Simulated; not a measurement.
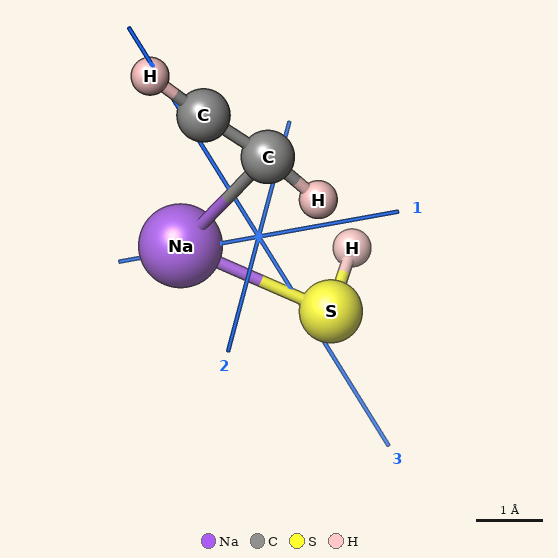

The three principal axes of inertia are drawn and numbered. Depth is shown by fading: the farther an atom, the more it takes the colour of the background. Computed geometry: PBE-D4/def2-SVP optimisation. No frequency run is at hand to confirm it as a minimum. Masses are those of the most abundant isotopes; constants are for the rigid equilibrium geometry.

Question: Which line is the a axis (least moment of inertia), which b and which c?

Answer: a is line 3, b is line 1, c is line 2; the moments are 59.7, 235, 291 u Å².

Question: Classify the rotor and give the rotational constants (GHz).

Answer: An asymmetric top (C1): A = 8.47, B = 2.15, C = 1.74 GHz. Ray's parameter κ is −0.88, close to the prolate limit.

Run time: the calculation behind this (7 atoms in its input) took 52 s of wall time on 2 threads of Arm Neoverse V2. The host was shared with other jobs. The program was a development build.
